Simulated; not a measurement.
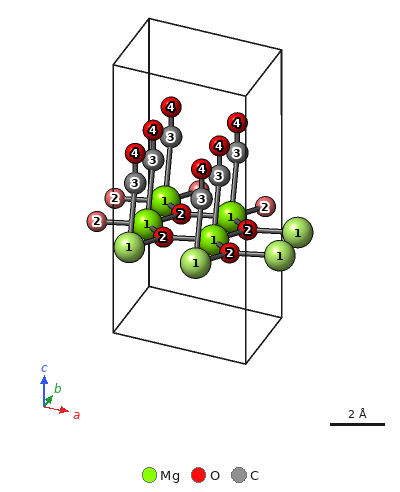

**Figure 1.** The input geometry (ball-and-stick view of the 2 × 2 repeat of the cell, with the vacuum cut short, seen slightly off an axis; neighbours outside the cell are drawn fainter; atoms are numbered from 1 in the order of the input). An atom can appear more than once, as a periodic image.

# Geometry relaxation, with input and output: MgCO2 (part 1 of 3)

System: MgCO2 (slab, 4 atoms in the cell).
Method: DFT PBE+D3(BJ), scalar-relativistic, plane waves, PAW, PAW set soft_1, no spin polarisation.

The input holds or restrains some coordinates. Forces given for the steps count only the free coordinates. Figures and captions count atoms from 1; the log counts them from 0 in places.

### The input
```yaml
crystal:
  lattice:
    - [3.2945171183, 0.0, 0.0]
    - [-1.6472585592, 2.8531355176, 0.0]
    - [0.0, 0.0, 16.65]
  atoms:
    - { symbol: Mg, position: [0.3333333333, 0.6666666667, 0.2402402402] }
    - { symbol: O, position: [0.6666666667, 0.3333333333, 0.2402402402] }
    - { symbol: C, position: [0.3333333333, 1.0, 0.3709576136] }
    - { symbol: O, position: [0.3333333333, 1.0, 0.4400266826] }
basis:
  ecutwfc: 420
kpoints:
  mp_grid: { grid: [9, 9, 1] }
hamiltonian:
  xc: pbe
  pseudopotentials: { kind: paw, paw: { folder: soft_1 } }
  dispersion: d3bj
scf:
  occupations: { method: gaussian, width: 0.05 }
output:
  forces: true
  eigenvalues: true
relax:
  adjacent_minimum: "off"
  f_tol: 0.025
  max_steps: 16
  constraints: [{ sites: [0, 1] }, { sites: [2, 3], fix: xy }]
efield:
  axis: 3
  dipole_correction: true
  ramp_width: 0.04
```

Hardware: 1 thread of Arm Neoverse V1, 24 GiB of memory available, shared host.

Run as:
```bash
dft run input.yaml --threads 1 --pin off --max-ram 3072MiB --backend cpu --events-out ev --progress --plain --runs-dir out
```

### What the program printed
```
Engine: dft, aarch64-unknown-linux-gnu
Pseudopotentials: kind: paw
Pseudopotential: Mg, paw, valence charge 10, recommended cutoff 420 eV (normal), [file]
Pseudopotential: O, paw, valence charge 6, recommended cutoff 420 eV (normal), [file]
Pseudopotential: C, paw, valence charge 4, recommended cutoff 420 eV (normal), [file]
Functional definition: PBE
  parameter kappa = 0.804
  parameter beta = 0.06672455060314922
  exchange = pbe_x(kappa = kappa, mu = beta*pi^2/3)
  correlation = pbe_c(beta = beta)
Crystal: 4 atoms, lattice volume = 156.505 Å³
Basis set: ecut = 420 eV, 3139 PW (Γ), exchange–correlation on 48×48×240 points (8 copies of the dense FFT grid, shifted against one another)
Bands: 17, of which v1, the nominal top of the filled ones, is band 13 counted from 1 (12 counted from 0)
Symmetry: 1 space group operations
Space group: P1 (ITA 1), of the structure as read, at distance tolerance 5.4e-5 Å
k-points: 41 of 81 (time reversal used)
Non-local potential: Mg, projectors of the file, l = 0: 3, l = 1: 2, l = 2: 1
Non-local potential: O, projectors of the file, l = 0: 2, l = 1: 2, l = 2: 1
Non-local potential: C, projectors of the file, l = 0: 2, l = 1: 2, l = 2: 1
PAW form: soft (Blöchl's): semilocal exchange-correlation on the pseudo side does not see the compensation charge
PAW one-centre angular grid: Mg, 110 points (default); XC on 64 Gauss nodes
PAW one-centre angular grid: O, 110 points (default); XC on 64 Gauss nodes
PAW one-centre angular grid: C, 110 points (default); XC on 64 Gauss nodes
Initial density: superposition of atomic densities (neutral atoms: chi_scale 0, normalization atom)
Initial wavefunctions: pseudopotential atomic-orbital guess
Functional: x = pbe(κ = 0.804, μ = 0.2195149727645171), c = pbe(β = 0.06672455060314922)
SCF iter   1: F=—  HF=-3313.823857 eV  |F-HF|=—  |Δ(HF+E_count)|=         —  Δρ=8.97e-2  dr2=1.36e1  ethr=3.10e-3  p=-0.000 e·Å  D=-4.85e-6 V/Å  ΔV_dip=0.00 eV  dr2_dipole=1.75e-3  V_vac-E_F(+/−)=8.14/8.14 eV  ⟨swp⟩=6.6  Hψ=4130  notcnv=0
efield: sawtooth ramp at fractional position 0.8201 (placed from the atoms, in the widest stretch of the axis that holds none; the zero of the levels goes with the place), width 0.0400; the density the first Hamiltonian is built on has a dipole p = -0.000 e·Å; the dipole correction subtracts the counter field D = -4.85e-6 V/Å, which shifts the + side's vacuum level by +0.00 eV against the − side's; the planar-averaged density in the ramp window peaks in size at 7.9e-6 e/Å³
preconditioner: auto → none  [insulator: Δε(μ)=5.022 eV  Ē_g=12.911 eV  σ=0.050 eV  W_gap=1.00  n_scr=10 (ndim 8)  ℏωp=11.9 eV  f_vac=0.595  D(μ)=0.00/eV (n_scr^D=0)  ε∞_Penn≈1.8]
SCF iter   2: F=—  HF=-3311.820819 eV  |F-HF|=—  |Δ(HF+E_count)|=    2.00e0  Δρ=1.00e-1  dr2=1.83e1  ethr=3.10e-3  p=0.027 e·Å  D=3.18e-2 V/Å  ΔV_dip=-0.53 eV  dr2_dipole=1.48e0  V_vac-E_F(+/−)=3.93/4.46 eV  ⟨swp⟩=4.0  Hψ=2079  notcnv=0
preconditioner: auto → LDOS  [insulator: Δε(μ)=0.138 eV  Ē_g=9.932 eV  σ=0.050 eV  W_gap=0.95  n_scr=10 (ndim 8)  ℏωp=11.9 eV  f_vac=0.617  D(μ)=0.17/eV (n_scr^D=2)  ε∞_Penn≈2.4  β→1.0]
SCF iter   3: F=—  HF=-3309.952978 eV  |F-HF|=—  |Δ(HF+E_count)|=    1.87e0  Δρ=1.69e-2  dr2=7.35e-1  ethr=3.10e-3  p=-0.049 e·Å  D=-5.63e-2 V/Å  ΔV_dip=0.94 eV  dr2_dipole=3.35e-2  V_vac-E_F(+/−)=5.92/4.99 eV  ⟨swp⟩=3.3  Hψ=1756  notcnv=0
SCF iter   4: F=—  HF=-3309.918053 eV  |F-HF|=—  |Δ(HF+E_count)|=   3.49e-2  Δρ=1.82e-2  dr2=6.98e-1  ethr=2.83e-3  p=0.035 e·Å  D=4.07e-2 V/Å  ΔV_dip=-0.68 eV  dr2_dipole=9.17e-2  V_vac-E_F(+/−)=4.29/4.97 eV  ⟨swp⟩=2.7  Hψ=1516  notcnv=0
SCF iter   5: F=—  HF=-3309.796459 eV  |F-HF|=—  |Δ(HF+E_count)|=   1.22e-1  Δρ=7.01e-3  dr2=8.93e-2  ethr=2.68e-3  p=-0.038 e·Å  D=-4.44e-2 V/Å  ΔV_dip=0.74 eV  dr2_dipole=2.57e-3  V_vac-E_F(+/−)=5.25/4.51 eV  ⟨swp⟩=2.2  Hψ=1566  notcnv=0
SCF iter   6: F=—  HF=-3309.783280 eV  |F-HF|=—  |Δ(HF+E_count)|=   1.32e-2  Δρ=1.51e-3  dr2=2.98e-3  ethr=3.44e-4  p=-0.037 e·Å  D=-4.32e-2 V/Å  ΔV_dip=0.72 eV  dr2_dipole=1.69e-12  V_vac-E_F(+/−)=5.05/4.33 eV  ⟨swp⟩=2.0  Hψ=1206  notcnv=0
SCF iter   7: F=—  HF=-3309.783216 eV  |F-HF|=—  |Δ(HF+E_count)|=   6.31e-5  Δρ=4.66e-4  dr2=3.48e-4  ethr=1.15e-5  p=-0.037 e·Å  D=-4.33e-2 V/Å  ΔV_dip=0.72 eV  dr2_dipole=4.71e-6  V_vac-E_F(+/−)=5.06/4.34 eV  ⟨swp⟩=2.0  Hψ=1071  notcnv=0
SCF iter   8: F=-3309.783291 eV  HF=-3309.783291 eV  |F-HF|=2.51e-7  |Δ(HF+E_count)|=   7.45e-5  Δρ=9.11e-5  dr2=1.27e-5  ethr=6.01e-8  p=-0.038 e·Å  D=-4.38e-2 V/Å  ΔV_dip=0.73 eV  dr2_dipole=1.64e-6  V_vac-E_F(+/−)=5.04/4.31 eV  ⟨swp⟩=7.7  Hψ=4592  notcnv=0
SCF 1 converged in 8 iterations: F = -3309.783291 eV  dr2 = 1.27e-5
  greatest PAW one-centre occupation: 1.000 electrons in one spin orbital (limit 2), on the Mg atom at site 0 (counted from 0), in its partial waves of l = 1
relax step   1: F+E_penalty+E_count = -3309.78329066 eV  Δ(F+E_penalty+E_count) = +0.000e0 eV  max|allowed force component| = 1.938e0 eV/Å  Δτ_max = 0.0000 Å  (8 SCF iters, dr2 threshold 1.56e-5 eV, accepted)
Initial density: handed on by an earlier stage of this run
Initial wavefunctions: those handed on with the density
iter 1 solved again at ethr=1.25e-3 eV; its pass at ethr=3.10e-3 eV (dr2=3.26e-1 eV) is discarded
SCF iter   1: F=—  HF=-3309.972691 eV  |F-HF|=—  |Δ(HF+E_count)|=         —  Δρ=2.71e-2  dr2=3.29e-1  ethr=1.25e-3  p=-0.038 e·Å  D=-4.38e-2 V/Å  ΔV_dip=0.73 eV  dr2_dipole=8.70e-4  V_vac-E_F(+/−)=5.08/4.35 eV  ⟨swp⟩=1.0  Hψ=4009  notcnv=0
efield: sawtooth ramp at fractional position 0.8201 (handed on by an earlier solve), width 0.0400; the density the first Hamiltonian is built on has a dipole p = -0.038 e·Å; the dipole correction subtracts the counter field D = -4.38e-2 V/Å, which shifts the + side's vacuum level by +0.73 eV against the − side's; the planar-averaged density in the ramp window peaks in size at 8.0e-6 e/Å³
preconditioner: auto → none  [insulator: Δε(μ)=2.024 eV  Ē_g=10.702 eV  σ=0.050 eV  W_gap=1.00  n_scr=10 (ndim 8)  ℏωp=11.9 eV  f_vac=0.614  D(μ)=0.00/eV (n_scr^D=0)  ε∞_Penn≈2.2]
SCF iter   2: F=—  HF=-3309.954971 eV  |F-HF|=—  |Δ(HF+E_count)|=   1.77e-2  Δρ=1.47e-2  dr2=1.58e-1  ethr=1.25e-3  p=-0.019 e·Å  D=-2.14e-2 V/Å  ΔV_dip=0.36 eV  dr2_dipole=5.88e-4  V_vac-E_F(+/−)=4.96/4.61 eV  ⟨swp⟩=2.2  Hψ=1385  notcnv=0
SCF iter   3: F=—  HF=-3309.964500 eV  |F-HF|=—  |Δ(HF+E_count)|=   9.53e-3  Δρ=1.08e-2  dr2=1.72e-1  ethr=6.07e-4  p=-0.003 e·Å  D=-3.75e-3 V/Å  ΔV_dip=0.06 eV  dr2_dipole=5.28e-3  V_vac-E_F(+/−)=4.57/4.50 eV  ⟨swp⟩=2.3  Hψ=1624  notcnv=0
SCF iter   4: F=—  HF=-3309.937102 eV  |F-HF|=—  |Δ(HF+E_count)|=   2.74e-2  Δρ=2.54e-3  dr2=1.28e-2  ethr=6.07e-4  p=-0.030 e·Å  D=-3.44e-2 V/Å  ΔV_dip=0.57 eV  dr2_dipole=2.74e-3  V_vac-E_F(+/−)=4.94/4.37 eV  ⟨swp⟩=2.2  Hψ=1399  notcnv=0
SCF iter   5: F=—  HF=-3309.934548 eV  |F-HF|=—  |Δ(HF+E_count)|=   2.55e-3  Δρ=7.31e-4  dr2=4.48e-4  ethr=4.92e-5  p=-0.015 e·Å  D=-1.76e-2 V/Å  ΔV_dip=0.29 eV  dr2_dipole=1.85e-5  V_vac-E_F(+/−)=4.78/4.48 eV  ⟨swp⟩=1.9  Hψ=1265  notcnv=0
SCF iter   6: F=—  HF=-3309.934539 eV  |F-HF|=—  |Δ(HF+E_count)|=   8.97e-6  Δρ=2.89e-4  dr2=6.98e-5  ethr=3.85e-7  p=-0.016 e·Å  D=-1.87e-2 V/Å  ΔV_dip=0.31 eV  dr2_dipole=5.70e-7  V_vac-E_F(+/−)=4.81/4.50 eV  ⟨swp⟩=6.6  Hψ=3963  notcnv=0
SCF iter   7: F=—  HF=-3309.934532 eV  |F-HF|=—  |Δ(HF+E_count)|=   6.74e-6  Δρ=1.22e-4  dr2=7.67e-6  ethr=2.69e-7  p=-0.017 e·Å  D=-1.93e-2 V/Å  ΔV_dip=0.32 eV  dr2_dipole=7.74e-8  V_vac-E_F(+/−)=4.81/4.49 eV  ⟨swp⟩=6.2  Hψ=3014  notcnv=0
SCF iter   8: F=-3309.934530 eV  HF=-3309.934533 eV  |F-HF|=2.92e-6  |Δ(HF+E_count)|=   5.75e-7  Δρ=4.04e-5  dr2=3.22e-6  ethr=2.95e-8  p=-0.016 e·Å  D=-1.91e-2 V/Å  ΔV_dip=0.32 eV  dr2_dipole=1.00e-7  V_vac-E_F(+/−)=4.81/4.49 eV  ⟨swp⟩=6.1  Hψ=2810  notcnv=0
SCF 2 converged in 8 iterations: F = -3309.934530 eV  dr2 = 3.22e-6
relax step   2: F+E_penalty+E_count = -3309.93452961 eV  Δ(F+E_penalty+E_count) = -1.512e-1 eV  max|allowed force component| = 7.287e-1 eV/Å  Δτ_max = 0.1950 Å  (8 SCF iters, dr2 threshold 1.00e-4 eV, accepted)
iter 1 solved again at ethr=1.31e-3 eV; its pass at ethr=3.10e-3 eV (dr2=3.41e-1 eV) is discarded
SCF iter   1: F=—  HF=-3310.073176 eV  |F-HF|=—  |Δ(HF+E_count)|=         —  Δρ=2.79e-2  dr2=3.49e-1  ethr=1.31e-3  p=-0.016 e·Å  D=-1.91e-2 V/Å  ΔV_dip=0.32 eV  dr2_dipole=4.64e-6  V_vac-E_F(+/−)=4.83/4.51 eV  ⟨swp⟩=1.0  Hψ=3982  notcnv=0
efield: sawtooth ramp at fractional position 0.8201 (handed on by an earlier solve), width 0.0400; the density the first Hamiltonian is built on has a dipole p = -0.016 e·Å; the dipole correction subtracts the counter field D = -1.91e-2 V/Å, which shifts the + side's vacuum level by +0.32 eV against the − side's; the planar-averaged density in the ramp window peaks in size at 7.5e-6 e/Å³
preconditioner: auto → none  [insulator: Δε(μ)=1.930 eV  Ē_g=10.652 eV  σ=0.050 eV  W_gap=1.00  n_scr=10 (ndim 8)  ℏωp=11.9 eV  f_vac=0.602  D(μ)=0.00/eV (n_scr^D=0)  ε∞_Penn≈2.2]
SCF iter   2: F=—  HF=-3310.063020 eV  |F-HF|=—  |Δ(HF+E_count)|=   1.02e-2  Δρ=1.57e-2  dr2=2.11e-1  ethr=1.31e-3  p=-0.018 e·Å  D=-2.07e-2 V/Å  ΔV_dip=0.34 eV  dr2_dipole=6.44e-3  V_vac-E_F(+/−)=4.98/4.63 eV  ⟨swp⟩=2.0  Hψ=1230  notcnv=0
SCF iter   3: F=—  HF=-3310.069824 eV  |F-HF|=—  |Δ(HF+E_count)|=   6.80e-3  Δρ=1.20e-2  dr2=2.10e-1  ethr=8.11e-4  p=0.026 e·Å  D=2.96e-2 V/Å  ΔV_dip=-0.49 eV  dr2_dipole=1.66e-2  V_vac-E_F(+/−)=4.25/4.74 eV  ⟨swp⟩=2.6  Hψ=1584  notcnv=0
SCF iter   4: F=—  HF=-3310.035893 eV  |F-HF|=—  |Δ(HF+E_count)|=   3.39e-2  Δρ=2.40e-3  dr2=9.99e-3  ethr=8.08e-4  p=-0.014 e·Å  D=-1.61e-2 V/Å  ΔV_dip=0.27 eV  dr2_dipole=1.66e-3  V_vac-E_F(+/−)=4.77/4.50 eV  ⟨swp⟩=2.2  Hψ=1362  notcnv=0
SCF iter   5: F=—  HF=-3310.033779 eV  |F-HF|=—  |Δ(HF+E_count)|=   2.11e-3  Δρ=7.29e-4  dr2=3.90e-4  ethr=3.84e-5  p=-0.002 e·Å  D=-1.82e-3 V/Å  ΔV_dip=0.03 eV  dr2_dipole=7.32e-6  V_vac-E_F(+/−)=4.63/4.60 eV  ⟨swp⟩=2.0  Hψ=1151  notcnv=0
SCF iter   6: F=—  HF=-3310.033755 eV  |F-HF|=—  |Δ(HF+E_count)|=   2.37e-5  Δρ=2.82e-4  dr2=6.63e-5  ethr=1.50e-6  p=-0.002 e·Å  D=-2.34e-3 V/Å  ΔV_dip=0.04 eV  dr2_dipole=9.28e-7  V_vac-E_F(+/−)=4.66/4.62 eV  ⟨swp⟩=2.1  Hψ=939  notcnv=0
SCF iter   7: F=—  HF=-3310.033749 eV  |F-HF|=—  |Δ(HF+E_count)|=   6.45e-6  Δρ=1.06e-4  dr2=6.95e-6  ethr=1.28e-7  p=-0.003 e·Å  D=-3.12e-3 V/Å  ΔV_dip=0.05 eV  dr2_dipole=1.06e-7  V_vac-E_F(+/−)=4.66/4.61 eV  ⟨swp⟩=7.5  Hψ=3250  notcnv=0
SCF iter   8: F=-3310.033747 eV  HF=-3310.033749 eV  |F-HF|=2.06e-6  |Δ(HF+E_count)|=   7.42e-8  Δρ=3.38e-5  dr2=2.33e-6  ethr=2.67e-8  p=-0.002 e·Å  D=-2.85e-3 V/Å  ΔV_dip=0.05 eV  dr2_dipole=5.48e-8  V_vac-E_F(+/−)=4.66/4.61 eV  ⟨swp⟩=5.7  Hψ=2894  notcnv=0
SCF 3 converged in 8 iterations: F = -3310.033747 eV  dr2 = 2.33e-6
relax step   3: F+E_penalty+E_count = -3310.03374697 eV  Δ(F+E_penalty+E_count) = -9.922e-2 eV  max|allowed force component| = 2.297e-1 eV/Å  Δτ_max = 0.1955 Å  (8 SCF iters, dr2 threshold 3.32e-5 eV, accepted)
iter 1 solved again at ethr=1.34e-3 eV; its pass at ethr=3.10e-3 eV (dr2=3.49e-1 eV) is discarded
```

Run time: the PBE+D3(BJ) relaxation behind this (4 atoms in its input) took 1.8 min on one thread of Arm Neoverse V1. The machine was shared, and the program was a development build.
